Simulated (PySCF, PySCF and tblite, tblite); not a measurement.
# C6H8O: conformers and averaged spectra, part 2 of 2

PySCF and tblite. Atoms count from 0. Earlier steps stand in the parts before.

## (10) Couplings, conformer 2: B3LYP/pcSseg-1+pcJ-1

What the job is given:

```
{"job": {"xc": "B3LYP", "basis": {"default": "pcSseg-1", "H": "pcJ-1"}, "nuclei": ["H", "F", "P", "Si", "B"], "kind": "j"}, "charge": 0, "multiplicity": 1}
C     -2.185275     0.134816     0.351635
C     -1.168174    -0.696125    -0.411817
C      0.232344    -0.242987    -0.203741
C      0.798847     0.761602     0.529838
C      2.211173     0.674590     0.308893
C      2.390187    -0.374022    -0.540154
O      1.200089    -0.931392    -0.852836
H     -2.149758     1.191072     0.043816
H     -3.205552    -0.232807     0.171802
H     -1.999905     0.095048     1.436262
H     -1.390825    -0.673682    -1.493681
H     -1.244203    -1.758175    -0.118316
H      0.271733     1.478867     1.154508
H      2.988015     1.310350     0.728047
H      3.267144    -0.827648    -0.994649
```

The log of the run:

```text
coarse grid: 12568 points
cycle   1  E = -308.5043600495  dE =  1.049e+00  |g| = 5.542e-01  |ddm| = 3.324e+00
cycle   2  E = -308.4654483884  dE =  3.891e-02  |g| = 7.247e-01  |ddm| = 8.903e-01
cycle   3  E = -308.5717673067  dE = -1.063e-01  |g| = 9.589e-02  |ddm| = 4.853e-01
cycle   4  E = -308.5731326816  dE = -1.365e-03  |g| = 4.313e-02  |ddm| = 7.671e-02
cycle   5  E = -308.5734689173  dE = -3.362e-04  |g| = 1.481e-02  |ddm| = 3.974e-02
cycle   6  E = -308.5735177283  dE = -4.881e-05  |g| = 5.217e-03  |ddm| = 1.738e-02
cycle   7  E = -308.5735244720  dE = -6.744e-06  |g| = 6.491e-04  |ddm| = 4.480e-03
final grid: 121432 points
cycle   8  E = -308.6409590896  dE = -3.924e-05  |g| = 6.518e-03  |ddm| = 2.559e-02
cycle   9  E = -308.6409503916  dE =  8.698e-06  |g| = 9.274e-03  |ddm| = 1.053e-02
cycle  10  E = -308.6409683070  dE = -1.792e-05  |g| = 1.689e-03  |ddm| = 6.505e-03
cycle  11  E = -308.6409688879  dE = -5.809e-07  |g| = 2.248e-04  |ddm| = 1.388e-03
cycle  12  E = -308.6409688943  dE = -6.382e-09  |g| = 1.556e-04  |ddm| = 2.909e-04
cycle  13  E = -308.6409689003  dE = -5.941e-09  |g| = 2.891e-05  |ddm| = 1.420e-04
cycle  14  E = -308.6409689004  dE = -1.884e-10  |g| = 1.037e-05  |ddm| = 3.482e-05
converged SCF energy = -308.6409689004

Indirect spin-spin couplings (Hz)
  i      j    bonds     total        FC       PSO       DSO        SD
  7 H    8 H    2    -14.498   -14.348     2.394    -2.544         -
  7 H    9 H    2    -13.593   -13.489     2.288    -2.392         -
  7 H   10 H    3      4.295     4.418     0.360    -0.483         -
  7 H   11 H    3     16.771    17.153     2.375    -2.756         -
  7 H   12 H    5      0.315     0.085    -1.270     1.500         -
  8 H    9 H    2    -14.486   -14.336     2.393    -2.543         -
  8 H   10 H    3      4.261     4.366     0.349    -0.455         -
  8 H   11 H    3      4.288     4.392     0.347    -0.452         -
  8 H   13 H    6     -0.194    -0.030     0.861    -1.025         -
  8 H   14 H    6      0.217     0.390     0.879    -1.052         -
  9 H   10 H    3     16.795    17.177     2.374    -2.755         -
  9 H   11 H    3      4.268     4.391     0.363    -0.486         -
  9 H   12 H    5      0.312     0.080    -1.280     1.512         -
 10 H   11 H    2    -20.051   -20.096     1.836    -1.791         -
 10 H   12 H    4     -2.041    -1.809     1.054    -1.286         -
 10 H   13 H    5      0.381     0.628     1.088    -1.335         -
 10 H   14 H    5     -1.335    -1.143     0.920    -1.112         -
 11 H   12 H    4     -2.045    -1.814     1.051    -1.283         -
 11 H   13 H    5      0.379     0.626     1.088    -1.335         -
 11 H   14 H    5     -1.338    -1.146     0.921    -1.114         -
 12 H   13 H    3      3.556     3.781     0.723    -0.949         -
 12 H   14 H    4      0.465     0.874     1.812    -2.221         -
 13 H   14 H    3      2.166     2.517     0.893    -1.244         -
```

Run time: 24 s. Hardware: 1 thread of Arm Neoverse V1, shared host; peak memory 0.89 GiB.

Key values: HOMO -6.09 eV, LUMO 0.26 eV; dipole 0.59 D.

## (11) The ensemble: properties at PBE0/pcSseg-1 in chloroform

What the job is given:

```
{"job": {"study": "conf", "smiles": "CCc1ccco1", "search": {"seed": 2235, "n_embed": 90, "ff_keep": 14, "window": 3.0, "nmax": 8, "temps": [200, 250, 298.15, 350, 400], "t_ref": 298.15, "order": 0.0005, "geom": true}, "level": {"nmr": {"xc": "PBE0", "basis": "pcSseg-1", "solvent": "chloroform"}, "sp": {"xc": "B3LYP", "basis": "def2-TZVP", "solvent": "chloroform"}, "j": {"xc": "B3LYP", "basis": {"default": "pcSseg-1", "H": "pcJ-1"}, "nuclei": ["H", "F", "P", "Si", "B"], "top": 4}}, "kind": "conf"}, "charge": 0, "multiplicity": 1}
C     -2.140642     0.523591     0.333519
C     -1.259905    -0.645143    -0.100112
C      0.190627    -0.322999    -0.108483
C      1.143450    -0.294732    -1.087569
C      2.362506     0.110080    -0.455610
C      2.053600     0.298894     0.856937
O      0.745957     0.039860     1.072666
H     -1.860418     0.869352     1.339097
H     -2.033714     1.374604    -0.355758
H     -3.201311     0.231976     0.357197
H     -1.532285    -0.980240    -1.112433
H     -1.433548    -1.506317     0.569650
H      0.989955    -0.536750    -2.136932
H      3.338169     0.243376    -0.918351
H      2.633147     0.602437     1.724270
```

The log of the run:

```text
conformer  sym    E(xTB)   E(DFT)   G(298.15 K)  weight  dipole/D
    1     C1      0.000    0.040    0.000   0.6536    0.673
    2     Cs      0.077    0.000    0.376   0.3464    0.758

mean shielding (ppm) by class
class atoms           200 K      250 K   298.15 K      350 K      400 K
  0 C  0            170.847    170.803    170.777    170.759    170.747
  1 C  1            160.319    160.311    160.305    160.302      160.3
  2 C  2             22.416     22.424     22.429     22.433     22.435
  3 C  3             74.458     74.438     74.426     74.418     74.412
  4 C  4             68.559     68.559     68.559     68.559     68.559
  5 C  5             38.961     38.955     38.952     38.949     38.948
  6 O  6             28.652     28.658     28.661     28.664     28.665
  7 H  7,8,9         29.989      29.99     29.991     29.991     29.991
  8 H  10,11         28.601     28.602     28.602     28.602     28.603
  9 H  12             24.95     24.949     24.949     24.949     24.949
 10 H  13            24.682     24.682     24.683     24.683     24.683
 11 H  14            23.778     23.778     23.778     23.778     23.778
```

The search (ETKDG and KDG, MMFF94s, GFN2-xTB) embedded 90 structures, kept 2 distinct ones after the force field and 2 after xTB; 2 were carried on (window 3.0 kcal/mol at the search's own energies). Energies: B3LYP/def2-TZVP in chloroform with D3(BJ).

The conformers at 298 K:

```
no.  group  mirror pair  ΔE xTB  ΔE DFT    ΔG  weight (%)  μ (D)  C0–C1–C2–O6 (°)     A, B, C (GHz)
  1     C1          yes    0.00    0.04  0.00        65.4   0.67               61  6.77, 1.96, 1.66
  2     Cs           no    0.08    0.00  0.38        34.6   0.76             -180  7.16, 1.94, 1.56
```

Energies in kcal/mol. ΔG holds xTB vibrations and rotation, symmetry numbers and mirror pairs.

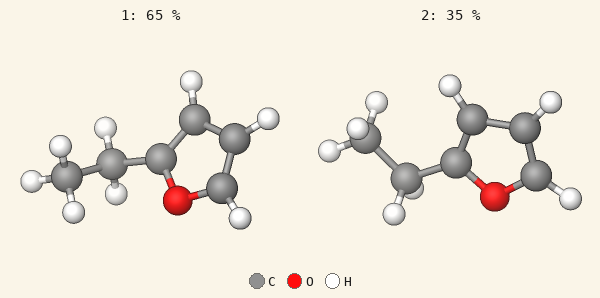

The conformers with their weights.

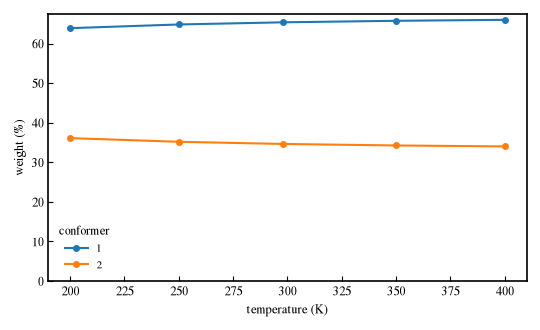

Weights against temperature.

Other ways of weighting, at the same temperature:

| scheme | 1 | 2 | mean μ (D) |
| --- | --- | --- | --- |
| DFT free energy | 65 | 35 | 0.70 |
| DFT energy, symmetry counted | 65 | 35 | 0.70 |
| DFT energy alone | 48 | 52 | 0.72 |
| xTB energy, symmetry counted | 70 | 30 | 0.70 |
| xTB free energy | 70 | 30 | 0.70 |
| lowest conformer only | 100 | 0 | 0.67 |
| equal weights | 50 | 50 | 0.72 |
| conformers found from three starts alone | 100 | 0 | 0.67 |

Shifts against references run at the same level (¹³C TMS 185.2, ¹⁷O H2O 341.0, ¹H TMS 31.25 ppm of shielding), by class of atoms, at 298 K:

```csv
atoms,environment,no. 1,no. 2,average
C2,substituted aromatic carbon next to the ring oxygen,162.4,163.3,162.7
C5,aromatic CH next to the ring oxygen,146.4,145.8,146.2
C4,aromatic CH,116.6,116.6,116.6
C3,aromatic CH,111.5,109.3,110.7
C1,sp3 CH2 on an aromatic ring,25.2,24.2,24.9
C0,methyl carbon,16.0,11.3,14.4
H14,hydrogen on an aromatic CH next to the ring oxygen,7.47,7.47,7.47
H13,hydrogen on an aromatic CH,6.55,6.59,6.56
H12,hydrogen on an aromatic CH,6.32,6.27,6.30
"H10, H11",hydrogen on an sp3 CH2 on an aromatic ring,2.61,2.71,2.64
"H7, H8, H9",hydrogen on a methyl carbon,1.23,1.31,1.26
O6,aromatic ring oxygen,312.1,312.7,312.3
```

Couplings (Hz, B3LYP/pcSseg-1+pcJ-1; one pair named for each class, the eight largest averages at most for each number of bonds), from conformers that hold 100 % of the weight:

| pair | bonds | no. 1 | no. 2 | average |
| --- | --- | --- | --- | --- |
| H10–H11 | 2 | -15.9 | -20.1 | -17.4 |
| H7–H8 | 2 | -14.0 | -14.2 | -14.1 |
| H7–H10 | 3 | 8.3 | 8.4 | 8.4 |
| H12–H13 | 3 | 3.5 | 3.6 | 3.5 |
| H13–H14 | 3 | 2.2 | 2.2 | 2.2 |
| H10–H12 | 4 | -0.9 | -2.0 | -1.3 |

Effective distances for nuclear Overhauser effects, ⟨r⁻⁶⟩^(−1/6) as a mean over all pairs of two classes, so longer than the nearest pair where a class holds remote atoms (Å): H7···H10 2.63; H12···H13 2.76; H13···H14 2.76; H10···H12 3.18; H7···H12 3.32.

## (12) What came out

The summary covers parts 1 to 2.

| quantity | value |
| --- | --- |
| conformers | 2; the first in weight is no. 1 (C1), 65 % at 298 K |
| root-mean-square dipole | 0.70 D |
| averaged ¹³C shifts (PBE0/pcSseg-1 in chloroform) | 162.7, 146.2, 116.6, 110.7, 24.9, 14.4 ppm |
| averaged ¹H shifts (PBE0/pcSseg-1 in chloroform) | 7.47, 6.56, 6.30, 2.64, 1.26 ppm |

What this shows: Conformer 1 leads with 65 % at 298 K, and its share goes from 64 % at 200 K to 66 % at 400 K. Among conformers over 5 %, C0 differs by 4.8 ppm, while the average moves by 0.1 ppm from 200 to 400 K.
